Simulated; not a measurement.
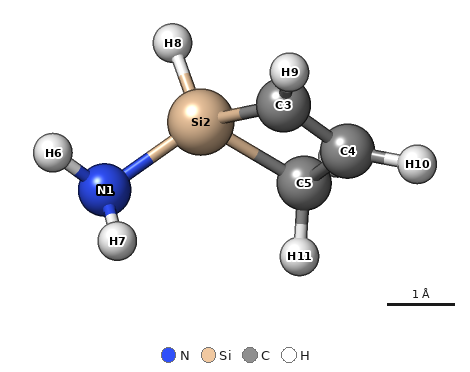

**Figure 1.** The starting structure (ball-and-stick view, seen at a tilt; atoms are numbered from 1 in the order of the input). Bond lengths as drawn: C–C 1.36 to 1.57 Å, C–H 1.10 to 1.11 Å, C–Si 1.88 to 1.91 Å, H–N 1.06 to 1.07 Å, H–Si 1.46 Å and N–Si 1.79 Å.

C3H7NSi: molecular dynamics (part 1 of 3)

- system: C3H7NSi, SMILES N[SiH]1C=CC1
- method: RKS BLYP-D4/STO-3G

It belongs to a series of runs on one base structure; here: dynamics from the start. Figures and captions count atoms from 1; the log counts them from 0 in places.

The input
```yaml
crystal:
  periodic: [false, false, false]
  atoms:
    - { symbol: "N", position_ang: [-0.002097, 1.067253, 1.896483] }
    - { symbol: Si, position_ang: [-0.618527, 0.015461, 0.592028] }
    - { symbol: C, position_ang: [-0.535386, 0.493541, -1.225717] }
    - { symbol: C, position_ang: [0.382897, -0.474508, -1.500231] }
    - { symbol: C, position_ang: [0.669753, -1.19161, -0.139072] }
    - { symbol: H, position_ang: [-0.743234, 1.786223, 2.158996] }
    - { symbol: H, position_ang: [0.797974, 1.666411, 1.529297] }
    - { symbol: H, position_ang: [-1.88639, -0.531421, 1.068727] }
    - { symbol: H, position_ang: [-0.978744, 1.209072, -1.940628] }
    - { symbol: H, position_ang: [0.84912, -0.744493, -2.471272] }
    - { symbol: H, position_ang: [1.717739, -1.077621, 0.208204] }
    - { symbol: H, position_ang: [0.423894, -2.273609, -0.142815] }
basis:
  gaussian: { orbitals: STO-3G }
hamiltonian:
  xc: blyp
  dispersion: d4
md:
  timestep: 0.25
  n_steps: 600
  ensemble: nvt_langevin
  temperature: 400.0
  initial_velocities: maxwell_boltzmann
  seed: 772612
  friction: 0.02
scf:
  lower_state_search: "off"
```

Launch command:
```bash
dft run input.yaml --threads 1 --pin off --max-ram 2048MiB --backend cpu --events-out ev --progress --plain --runs-dir out
```

What the program printed
```
Engine: dft, aarch64-unknown-linux-gnu
Functional definition: BLYP
  parameter beta = 0.0042
  parameter a = 0.04918
  parameter b = 0.132
  parameter c = 0.2533
  parameter d = 0.349
  exchange = b88_x(beta = beta)
  correlation = lyp_c(a = a, b = b, c = c, d = d)
these checks for a lower state are left out or cut short: stability, starts, cluster_reference, orbital_swaps, neighbouring_geometries, increment
517 factors; integrals over basis functions are off by at most 1.5e-5 eV
mean field evaluation 1: about -12436.2352 eV, gradient 2.7e1 eV
mean field evaluation 2: about -12433.5735 eV, gradient 4.0e1 eV
mean field evaluation 4: about -12438.5281 eV, gradient 3.7e0 eV
mean field evaluation 8: about -12438.4296 eV, gradient 2.7e-1 eV
mean field evaluation 16: about -12438.4299 eV, gradient 1.6e-6 eV
mean field -12438.42990576 eV, -457.1038679660 hartree, gradient 1.7e-6 eV, S^2 0.000000; 0 other end points of the search recorded, 0 dependent functions left out
the calculation of the forces begins
reference -12438.43018252 eV, -457.1038781367 hartree; 23, 23 occupied and 13, 13 virtual orbitals, 517 factors
md step     0: t =     0.00 fs  T =   366.7 K  F+E_penalty+E_count = -12439.00345795 eV  E_kin = 0.568744 eV  (15 SCF iters)
these checks for a lower state are left out or cut short: stability, starts, cluster_reference, orbital_swaps, neighbouring_geometries, increment
517 factors; integrals over basis functions are off by at most 1.5e-5 eV
mean field -12438.42523730 eV, -457.1036964033 hartree, gradient 2.0e-6 eV, S^2 0.000000; 0 other end points of the search recorded, 0 dependent functions left out
the calculation of the forces begins
reference -12438.42551407 eV, -457.1037065744 hartree; 23, 23 occupied and 13, 13 virtual orbitals, 517 factors
md step     1: t =     0.25 fs  T =   364.3 K  F+E_penalty+E_count = -12438.99858465 eV  E_kin = 0.565106 eV  (20 SCF iters)
[... from here on the SCF iterations and repeated set-up lines of each step are left out, up to the last step ...]
md step     2: t =     0.50 fs  T =   341.4 K  F+E_penalty+E_count = -12438.98522628 eV  E_kin = 0.529610 eV  (20 SCF iters)
md step     3: t =     0.75 fs  T =   318.0 K  F+E_penalty+E_count = -12438.96542963 eV  E_kin = 0.493204 eV  (14 SCF iters)
md step     4: t =     1.00 fs  T =   313.9 K  F+E_penalty+E_count = -12438.94066279 eV  E_kin = 0.486852 eV  (13 SCF iters)
md step     5: t =     1.25 fs  T =   282.5 K  F+E_penalty+E_count = -12438.91199104 eV  E_kin = 0.438181 eV  (14 SCF iters)
md step     6: t =     1.50 fs  T =   272.6 K  F+E_penalty+E_count = -12438.88165005 eV  E_kin = 0.422894 eV  (14 SCF iters)
md step     7: t =     1.75 fs  T =   241.0 K  F+E_penalty+E_count = -12438.85165228 eV  E_kin = 0.373791 eV  (14 SCF iters)
md step     8: t =     2.00 fs  T =   222.4 K  F+E_penalty+E_count = -12438.82425709 eV  E_kin = 0.344955 eV  (13 SCF iters)
md step     9: t =     2.25 fs  T =   220.9 K  F+E_penalty+E_count = -12438.79918670 eV  E_kin = 0.342566 eV  (13 SCF iters)
md step    10: t =     2.50 fs  T =   215.3 K  F+E_penalty+E_count = -12438.77804409 eV  E_kin = 0.333921 eV  (13 SCF iters)
md step    11: t =     2.75 fs  T =   199.9 K  F+E_penalty+E_count = -12438.76276460 eV  E_kin = 0.310036 eV  (13 SCF iters)
md step    12: t =     3.00 fs  T =   211.6 K  F+E_penalty+E_count = -12438.75145432 eV  E_kin = 0.328217 eV  (13 SCF iters)
md step    13: t =     3.25 fs  T =   195.6 K  F+E_penalty+E_count = -12438.74407244 eV  E_kin = 0.303341 eV  (13 SCF iters)
md step    14: t =     3.50 fs  T =   197.9 K  F+E_penalty+E_count = -12438.74210631 eV  E_kin = 0.306957 eV  (14 SCF iters)
md step    15: t =     3.75 fs  T =   192.6 K  F+E_penalty+E_count = -12438.74450353 eV  E_kin = 0.298789 eV  (14 SCF iters)
md step    16: t =     4.00 fs  T =   214.3 K  F+E_penalty+E_count = -12438.74939824 eV  E_kin = 0.332427 eV  (14 SCF iters)
md step    17: t =     4.25 fs  T =   209.7 K  F+E_penalty+E_count = -12438.75604189 eV  E_kin = 0.325226 eV  (14 SCF iters)
md step    18: t =     4.50 fs  T =   201.1 K  F+E_penalty+E_count = -12438.76382118 eV  E_kin = 0.311972 eV  (14 SCF iters)
md step    19: t =     4.75 fs  T =   189.4 K  F+E_penalty+E_count = -12438.77123372 eV  E_kin = 0.293786 eV  (14 SCF iters)
md step    20: t =     5.00 fs  T =   188.6 K  F+E_penalty+E_count = -12438.77688514 eV  E_kin = 0.292484 eV  (14 SCF iters)
md step    21: t =     5.25 fs  T =   175.3 K  F+E_penalty+E_count = -12438.77952179 eV  E_kin = 0.271849 eV  (14 SCF iters)
md step    22: t =     5.50 fs  T =   161.9 K  F+E_penalty+E_count = -12438.77896895 eV  E_kin = 0.251182 eV  (14 SCF iters)
md step    23: t =     5.75 fs  T =   146.5 K  F+E_penalty+E_count = -12438.77518623 eV  E_kin = 0.227281 eV  (14 SCF iters)
md step    24: t =     6.00 fs  T =   137.6 K  F+E_penalty+E_count = -12438.76742839 eV  E_kin = 0.213429 eV  (14 SCF iters)
md step    25: t =     6.25 fs  T =   131.6 K  F+E_penalty+E_count = -12438.75539538 eV  E_kin = 0.204190 eV  (14 SCF iters)
md step    26: t =     6.50 fs  T =   125.7 K  F+E_penalty+E_count = -12438.74117627 eV  E_kin = 0.194993 eV  (14 SCF iters)
md step    27: t =     6.75 fs  T =   132.3 K  F+E_penalty+E_count = -12438.72737599 eV  E_kin = 0.205199 eV  (14 SCF iters)
md step    28: t =     7.00 fs  T =   135.8 K  F+E_penalty+E_count = -12438.71588581 eV  E_kin = 0.210701 eV  (13 SCF iters)
md step    29: t =     7.25 fs  T =   134.2 K  F+E_penalty+E_count = -12438.70709412 eV  E_kin = 0.208233 eV  (13 SCF iters)
md step    30: t =     7.50 fs  T =   134.3 K  F+E_penalty+E_count = -12438.70147824 eV  E_kin = 0.208376 eV  (13 SCF iters)
md step    31: t =     7.75 fs  T =   131.4 K  F+E_penalty+E_count = -12438.70137318 eV  E_kin = 0.203882 eV  (13 SCF iters)
md step    32: t =     8.00 fs  T =   146.5 K  F+E_penalty+E_count = -12438.70719660 eV  E_kin = 0.227303 eV  (14 SCF iters)
md step    33: t =     8.25 fs  T =   164.6 K  F+E_penalty+E_count = -12438.71980319 eV  E_kin = 0.255357 eV  (14 SCF iters)
md step    34: t =     8.50 fs  T =   178.6 K  F+E_penalty+E_count = -12438.73827418 eV  E_kin = 0.276973 eV  (14 SCF iters)
md step    35: t =     8.75 fs  T =   193.1 K  F+E_penalty+E_count = -12438.76051670 eV  E_kin = 0.299498 eV  (14 SCF iters)
md step    36: t =     9.00 fs  T =   218.2 K  F+E_penalty+E_count = -12438.78651820 eV  E_kin = 0.338380 eV  (14 SCF iters)
md step    37: t =     9.25 fs  T =   229.6 K  F+E_penalty+E_count = -12438.81325601 eV  E_kin = 0.356106 eV  (14 SCF iters)
md step    38: t =     9.50 fs  T =   240.8 K  F+E_penalty+E_count = -12438.83651963 eV  E_kin = 0.373455 eV  (14 SCF iters)
md step    39: t =     9.75 fs  T =   239.4 K  F+E_penalty+E_count = -12438.85485197 eV  E_kin = 0.371363 eV  (14 SCF iters)
md step    40: t =    10.00 fs  T =   254.9 K  F+E_penalty+E_count = -12438.86793715 eV  E_kin = 0.395454 eV  (14 SCF iters)
md step    41: t =    10.25 fs  T =   263.6 K  F+E_penalty+E_count = -12438.87522735 eV  E_kin = 0.408810 eV  (14 SCF iters)
md step    42: t =    10.50 fs  T =   268.4 K  F+E_penalty+E_count = -12438.87674102 eV  E_kin = 0.416310 eV  (14 SCF iters)
md step    43: t =    10.75 fs  T =   279.4 K  F+E_penalty+E_count = -12438.87176644 eV  E_kin = 0.433316 eV  (14 SCF iters)
md step    44: t =    11.00 fs  T =   267.1 K  F+E_penalty+E_count = -12438.86034001 eV  E_kin = 0.414333 eV  (14 SCF iters)
md step    45: t =    11.25 fs  T =   267.9 K  F+E_penalty+E_count = -12438.84398906 eV  E_kin = 0.415491 eV  (14 SCF iters)
md step    46: t =    11.50 fs  T =   248.8 K  F+E_penalty+E_count = -12438.82455577 eV  E_kin = 0.385876 eV  (14 SCF iters)
md step    47: t =    11.75 fs  T =   253.5 K  F+E_penalty+E_count = -12438.80433226 eV  E_kin = 0.393233 eV  (14 SCF iters)
md step    48: t =    12.00 fs  T =   258.1 K  F+E_penalty+E_count = -12438.78475717 eV  E_kin = 0.400380 eV  (14 SCF iters)
md step    49: t =    12.25 fs  T =   250.8 K  F+E_penalty+E_count = -12438.76609093 eV  E_kin = 0.389002 eV  (14 SCF iters)
md step    50: t =    12.50 fs  T =   224.3 K  F+E_penalty+E_count = -12438.74972262 eV  E_kin = 0.347964 eV  (14 SCF iters)
md step    51: t =    12.75 fs  T =   219.3 K  F+E_penalty+E_count = -12438.73789620 eV  E_kin = 0.340164 eV  (13 SCF iters)
md step    52: t =    13.00 fs  T =   209.7 K  F+E_penalty+E_count = -12438.72906330 eV  E_kin = 0.325220 eV  (14 SCF iters)
md step    53: t =    13.25 fs  T =   211.7 K  F+E_penalty+E_count = -12438.72388634 eV  E_kin = 0.328396 eV  (14 SCF iters)
md step    54: t =    13.50 fs  T =   219.8 K  F+E_penalty+E_count = -12438.72376898 eV  E_kin = 0.340866 eV  (14 SCF iters)
md step    55: t =    13.75 fs  T =   224.6 K  F+E_penalty+E_count = -12438.72784106 eV  E_kin = 0.348432 eV  (14 SCF iters)
md step    56: t =    14.00 fs  T =   233.0 K  F+E_penalty+E_count = -12438.73473277 eV  E_kin = 0.361338 eV  (14 SCF iters)
md step    57: t =    14.25 fs  T =   227.0 K  F+E_penalty+E_count = -12438.74168918 eV  E_kin = 0.352147 eV  (13 SCF iters)
md step    58: t =    14.50 fs  T =   224.4 K  F+E_penalty+E_count = -12438.74834568 eV  E_kin = 0.348072 eV  (13 SCF iters)
md step    59: t =    14.75 fs  T =   226.1 K  F+E_penalty+E_count = -12438.75396822 eV  E_kin = 0.350728 eV  (13 SCF iters)
md step    60: t =    15.00 fs  T =   236.0 K  F+E_penalty+E_count = -12438.75612013 eV  E_kin = 0.366007 eV  (13 SCF iters)
md step    61: t =    15.25 fs  T =   220.9 K  F+E_penalty+E_count = -12438.75386315 eV  E_kin = 0.342591 eV  (13 SCF iters)
md step    62: t =    15.50 fs  T =   215.0 K  F+E_penalty+E_count = -12438.74709559 eV  E_kin = 0.333484 eV  (13 SCF iters)
md step    63: t =    15.75 fs  T =   197.8 K  F+E_penalty+E_count = -12438.73581188 eV  E_kin = 0.306829 eV  (13 SCF iters)
md step    64: t =    16.00 fs  T =   179.9 K  F+E_penalty+E_count = -12438.72138452 eV  E_kin = 0.279093 eV  (13 SCF iters)
md step    65: t =    16.25 fs  T =   156.2 K  F+E_penalty+E_count = -12438.70593755 eV  E_kin = 0.242312 eV  (13 SCF iters)
md step    66: t =    16.50 fs  T =   147.2 K  F+E_penalty+E_count = -12438.69232570 eV  E_kin = 0.228263 eV  (13 SCF iters)
md step    67: t =    16.75 fs  T =   149.1 K  F+E_penalty+E_count = -12438.68220489 eV  E_kin = 0.231251 eV  (13 SCF iters)
md step    68: t =    17.00 fs  T =   141.4 K  F+E_penalty+E_count = -12438.67561551 eV  E_kin = 0.219332 eV  (13 SCF iters)
md step    69: t =    17.25 fs  T =   147.2 K  F+E_penalty+E_count = -12438.67334885 eV  E_kin = 0.228324 eV  (13 SCF iters)
md step    70: t =    17.50 fs  T =   141.8 K  F+E_penalty+E_count = -12438.67809552 eV  E_kin = 0.219889 eV  (13 SCF iters)
md step    71: t =    17.75 fs  T =   162.3 K  F+E_penalty+E_count = -12438.69074125 eV  E_kin = 0.251781 eV  (13 SCF iters)
md step    72: t =    18.00 fs  T =   191.9 K  F+E_penalty+E_count = -12438.70814458 eV  E_kin = 0.297715 eV  (13 SCF iters)
md step    73: t =    18.25 fs  T =   219.3 K  F+E_penalty+E_count = -12438.72777848 eV  E_kin = 0.340227 eV  (13 SCF iters)
md step    74: t =    18.50 fs  T =   236.3 K  F+E_penalty+E_count = -12438.74889848 eV  E_kin = 0.366472 eV  (13 SCF iters)
md step    75: t =    18.75 fs  T =   257.0 K  F+E_penalty+E_count = -12438.76966023 eV  E_kin = 0.398636 eV  (13 SCF iters)
md step    76: t =    19.00 fs  T =   282.4 K  F+E_penalty+E_count = -12438.78830950 eV  E_kin = 0.438102 eV  (13 SCF iters)
md step    77: t =    19.25 fs  T =   277.4 K  F+E_penalty+E_count = -12438.80351677 eV  E_kin = 0.430260 eV  (13 SCF iters)
md step    78: t =    19.50 fs  T =   281.3 K  F+E_penalty+E_count = -12438.81493155 eV  E_kin = 0.436336 eV  (13 SCF iters)
md step    79: t =    19.75 fs  T =   289.6 K  F+E_penalty+E_count = -12438.82227409 eV  E_kin = 0.449239 eV  (13 SCF iters)
md step    80: t =    20.00 fs  T =   311.7 K  F+E_penalty+E_count = -12438.82507125 eV  E_kin = 0.483460 eV  (13 SCF iters)
md step    81: t =    20.25 fs  T =   335.4 K  F+E_penalty+E_count = -12438.82272176 eV  E_kin = 0.520284 eV  (13 SCF iters)
md step    82: t =    20.50 fs  T =   332.5 K  F+E_penalty+E_count = -12438.81458620 eV  E_kin = 0.515796 eV  (13 SCF iters)
md step    83: t =    20.75 fs  T =   340.0 K  F+E_penalty+E_count = -12438.80155038 eV  E_kin = 0.527363 eV  (13 SCF iters)
md step    84: t =    21.00 fs  T =   314.5 K  F+E_penalty+E_count = -12438.78491405 eV  E_kin = 0.487832 eV  (13 SCF iters)
md step    85: t =    21.25 fs  T =   301.6 K  F+E_penalty+E_count = -12438.76548959 eV  E_kin = 0.467891 eV  (13 SCF iters)
md step    86: t =    21.50 fs  T =   287.2 K  F+E_penalty+E_count = -12438.74287543 eV  E_kin = 0.445473 eV  (13 SCF iters)
md step    87: t =    21.75 fs  T =   275.3 K  F+E_penalty+E_count = -12438.71987393 eV  E_kin = 0.426952 eV  (13 SCF iters)
md step    88: t =    22.00 fs  T =   261.3 K  F+E_penalty+E_count = -12438.70023163 eV  E_kin = 0.405260 eV  (13 SCF iters)
md step    89: t =    22.25 fs  T =   250.8 K  F+E_penalty+E_count = -12438.68377659 eV  E_kin = 0.388979 eV  (13 SCF iters)
md step    90: t =    22.50 fs  T =   248.2 K  F+E_penalty+E_count = -12438.67116178 eV  E_kin = 0.384941 eV  (13 SCF iters)
md step    91: t =    22.75 fs  T =   243.8 K  F+E_penalty+E_count = -12438.66252700 eV  E_kin = 0.378107 eV  (13 SCF iters)
md step    92: t =    23.00 fs  T =   230.4 K  F+E_penalty+E_count = -12438.65682891 eV  E_kin = 0.357418 eV  (13 SCF iters)
md step    93: t =    23.25 fs  T =   234.7 K  F+E_penalty+E_count = -12438.65420705 eV  E_kin = 0.364041 eV  (13 SCF iters)
md step    94: t =    23.50 fs  T =   251.6 K  F+E_penalty+E_count = -12438.65545652 eV  E_kin = 0.390268 eV  (14 SCF iters)
md step    95: t =    23.75 fs  T =   273.6 K  F+E_penalty+E_count = -12438.65840314 eV  E_kin = 0.424311 eV  (14 SCF iters)
md step    96: t =    24.00 fs  T =   284.4 K  F+E_penalty+E_count = -12438.66173096 eV  E_kin = 0.441216 eV  (14 SCF iters)
md step    97: t =    24.25 fs  T =   280.8 K  F+E_penalty+E_count = -12438.66605752 eV  E_kin = 0.435550 eV  (14 SCF iters)
md step    98: t =    24.50 fs  T =   287.6 K  F+E_penalty+E_count = -12438.66960899 eV  E_kin = 0.446118 eV  (14 SCF iters)
md step    99: t =    24.75 fs  T =   277.3 K  F+E_penalty+E_count = -12438.67128523 eV  E_kin = 0.430170 eV  (14 SCF iters)
md step   100: t =    25.00 fs  T =   276.6 K  F+E_penalty+E_count = -12438.67090133 eV  E_kin = 0.429065 eV  (14 SCF iters)
md step   101: t =    25.25 fs  T =   277.4 K  F+E_penalty+E_count = -12438.66770102 eV  E_kin = 0.430265 eV  (14 SCF iters)
md step   102: t =    25.50 fs  T =   256.2 K  F+E_penalty+E_count = -12438.66200998 eV  E_kin = 0.397319 eV  (14 SCF iters)
md step   103: t =    25.75 fs  T =   239.6 K  F+E_penalty+E_count = -12438.65595731 eV  E_kin = 0.371604 eV  (14 SCF iters)
md step   104: t =    26.00 fs  T =   223.2 K  F+E_penalty+E_count = -12438.64914874 eV  E_kin = 0.346149 eV  (14 SCF iters)
md step   105: t =    26.25 fs  T =   223.6 K  F+E_penalty+E_count = -12438.64297100 eV  E_kin = 0.346818 eV  (14 SCF iters)
md step   106: t =    26.50 fs  T =   221.1 K  F+E_penalty+E_count = -12438.63965349 eV  E_kin = 0.343016 eV  (14 SCF iters)
md step   107: t =    26.75 fs  T =   217.1 K  F+E_penalty+E_count = -12438.63860986 eV  E_kin = 0.336713 eV  (14 SCF iters)
md step   108: t =    27.00 fs  T =   218.9 K  F+E_penalty+E_count = -12438.64033677 eV  E_kin = 0.339470 eV  (14 SCF iters)
md step   109: t =    27.25 fs  T =   240.2 K  F+E_penalty+E_count = -12438.64692505 eV  E_kin = 0.372607 eV  (14 SCF iters)
md step   110: t =    27.50 fs  T =   263.2 K  F+E_penalty+E_count = -12438.65759314 eV  E_kin = 0.408332 eV  (14 SCF iters)
md step   111: t =    27.75 fs  T =   277.6 K  F+E_penalty+E_count = -12438.66924455 eV  E_kin = 0.430655 eV  (14 SCF iters)
md step   112: t =    28.00 fs  T =   274.8 K  F+E_penalty+E_count = -12438.68052873 eV  E_kin = 0.426190 eV  (13 SCF iters)
md step   113: t =    28.25 fs  T =   278.5 K  F+E_penalty+E_count = -12438.69101125 eV  E_kin = 0.432042 eV  (13 SCF iters)
md step   114: t =    28.50 fs  T =   293.3 K  F+E_penalty+E_count = -12438.70101528 eV  E_kin = 0.455010 eV  (13 SCF iters)
md step   115: t =    28.75 fs  T =   277.4 K  F+E_penalty+E_count = -12438.70818324 eV  E_kin = 0.430267 eV  (13 SCF iters)
md step   116: t =    29.00 fs  T =   292.9 K  F+E_penalty+E_count = -12438.71214883 eV  E_kin = 0.454327 eV  (13 SCF iters)
md step   117: t =    29.25 fs  T =   308.6 K  F+E_penalty+E_count = -12438.71416133 eV  E_kin = 0.478706 eV  (13 SCF iters)
md step   118: t =    29.50 fs  T =   292.8 K  F+E_penalty+E_count = -12438.71303729 eV  E_kin = 0.454130 eV  (13 SCF iters)
md step   119: t =    29.75 fs  T =   299.4 K  F+E_penalty+E_count = -12438.70903768 eV  E_kin = 0.464459 eV  (13 SCF iters)
md step   120: t =    30.00 fs  T =   303.9 K  F+E_penalty+E_count = -12438.70408018 eV  E_kin = 0.471315 eV  (13 SCF iters)
md step   121: t =    30.25 fs  T =   293.0 K  F+E_penalty+E_count = -12438.69901596 eV  E_kin = 0.454480 eV  (13 SCF iters)
md step   122: t =    30.50 fs  T =   275.7 K  F+E_penalty+E_count = -12438.69511545 eV  E_kin = 0.427678 eV  (13 SCF iters)
md step   123: t =    30.75 fs  T =   274.0 K  F+E_penalty+E_count = -12438.69290964 eV  E_kin = 0.425051 eV  (13 SCF iters)
md step   124: t =    31.00 fs  T =   295.4 K  F+E_penalty+E_count = -12438.69167322 eV  E_kin = 0.458146 eV  (13 SCF iters)
md step   125: t =    31.25 fs  T =   281.3 K  F+E_penalty+E_count = -12438.69111817 eV  E_kin = 0.436392 eV  (13 SCF iters)
md step   126: t =    31.50 fs  T =   264.9 K  F+E_penalty+E_count = -12438.69027750 eV  E_kin = 0.410900 eV  (13 SCF iters)
md step   127: t =    31.75 fs  T =   259.1 K  F+E_penalty+E_count = -12438.68851996 eV  E_kin = 0.401901 eV  (13 SCF iters)
md step   128: t =    32.00 fs  T =   254.1 K  F+E_penalty+E_count = -12438.68545821 eV  E_kin = 0.394188 eV  (13 SCF iters)
md step   129: t =    32.25 fs  T =   254.1 K  F+E_penalty+E_count = -12438.68012933 eV  E_kin = 0.394100 eV  (13 SCF iters)
md step   130: t =    32.50 fs  T =   250.3 K  F+E_penalty+E_count = -12438.67154834 eV  E_kin = 0.388233 eV  (13 SCF iters)
md step   131: t =    32.75 fs  T =   225.7 K  F+E_penalty+E_count = -12438.66053445 eV  E_kin = 0.350070 eV  (13 SCF iters)
md step   132: t =    33.00 fs  T =   221.7 K  F+E_penalty+E_count = -12438.64863304 eV  E_kin = 0.343847 eV  (13 SCF iters)
md step   133: t =    33.25 fs  T =   213.6 K  F+E_penalty+E_count = -12438.63542755 eV  E_kin = 0.331264 eV  (13 SCF iters)
md step   134: t =    33.50 fs  T =   198.8 K  F+E_penalty+E_count = -12438.62138621 eV  E_kin = 0.308380 eV  (13 SCF iters)
```

The BLYP-D4/STO-3G dynamics run behind this (12 atoms in its input) took 25 min on one thread of Arm Neoverse N1, with a peak memory of 0.096 GiB. The host was shared with other jobs. The program was a development build.
